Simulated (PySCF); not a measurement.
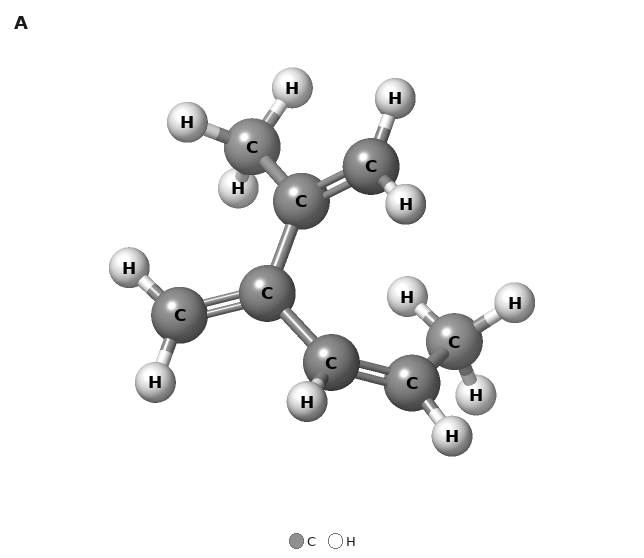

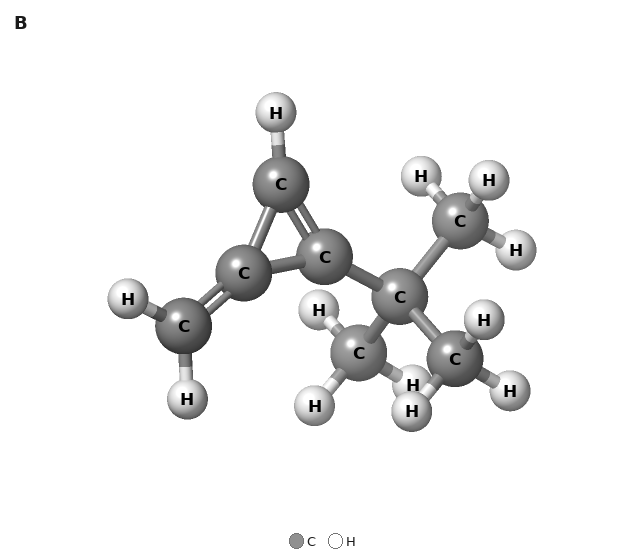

2 stationary structures of one formula. Geometries: GFN2-xTB. Electronic energies: PBE0/pcSseg-1 (PySCF 2.14.0), without zero-point energy. No frequency run is at hand to confirm each as a minimum. Each is one conformer, not always the lowest.

### Rank them by energy, lowest first.

A is lowest; B lies 1.099 eV above it. A is `C=C(C)C(=C)/C=C\C`, B is `C=C1C=C1C(C)(C)C`.

Cost: of two timed runs behind this (PBE0/pcSseg-1 NMR shielding; inputs of 20 atoms), the shorter took 24 s of wall time and the longer 2.3 min, on one thread (processor not recorded).
